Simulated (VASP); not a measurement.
# States at the surface and inside: Mo(100)

A slab of 7 layers with Mo(100) faces, not relaxed. Calculated in VASP with the PBE functional (a plane-wave cutoff of 350 eV and 8 × 8 × 1 k-points). The curves give the density of states an atom of a layer. Energies come in steps of 0.2 eV.

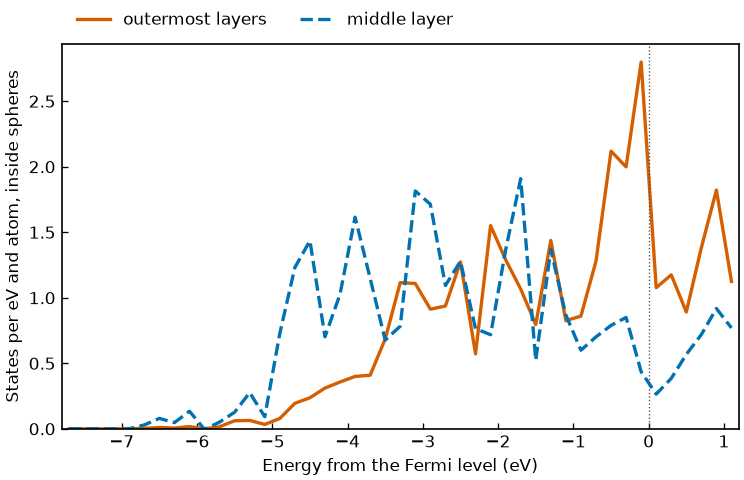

On average between −2 and 0 eV the outermost layers have 1.4 states per eV and atom, the middle layer 0.94. Between 0 and 1 eV the outermost layers have 1.3 states per eV and atom on average, the middle layer 0.57. Real Mo(100) surfaces reconstruct, so theirs may differ. Spin–orbit coupling isn't included.

The run (VASP, SCF, PBE, Mo, 7 atoms, k-mesh 8×8×1, cutoff 350 eV) took 24 s on 4 MPI ranks of AMD EPYC 7R43 (Zen 3), shared host.
